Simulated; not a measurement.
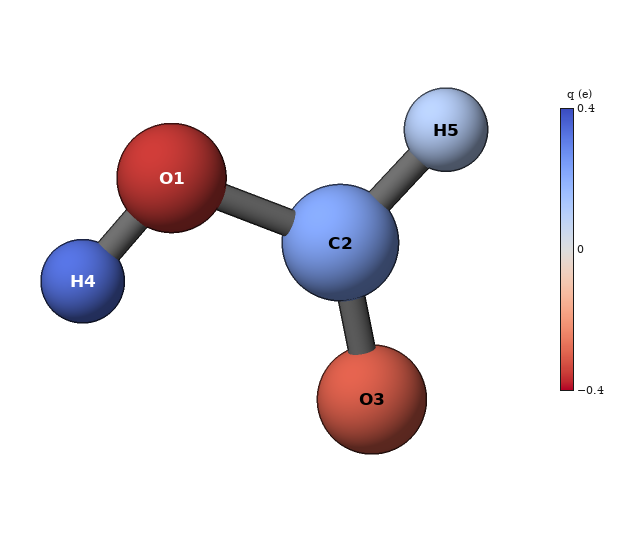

Atoms are coloured by their Mulliken charges. Computed geometry: PBE0-D4/def2-TZVP optimisation. No frequency run is at hand to confirm it as a minimum. Properties computed with RKS PBE0-D4/def2-TZVP.

Q: Which atom carries the highest charge (most positive or least negative)?

A: H4 (0.33 e).

Q: And the lowest?

A: O1 (−0.35 e).

Give the Mulliken charges atom by atom.

| atom | value (e) |
| --- | --- |
| O1 | −0.35 |
| C2 | 0.22 |
| O3 | −0.30 |
| H4 | 0.33 |
| H5 | 0.10 |

Mulliken values depend strongly on the basis set and can even reverse the polarity of a bond.

The PBE0-D4/def2-TZVP relaxation behind this (5 atoms in its input) took 2.2 s (wall time) on 4 threads of Intel Xeon Platinum 8581C. The host was shared with other jobs. The program was a development build.
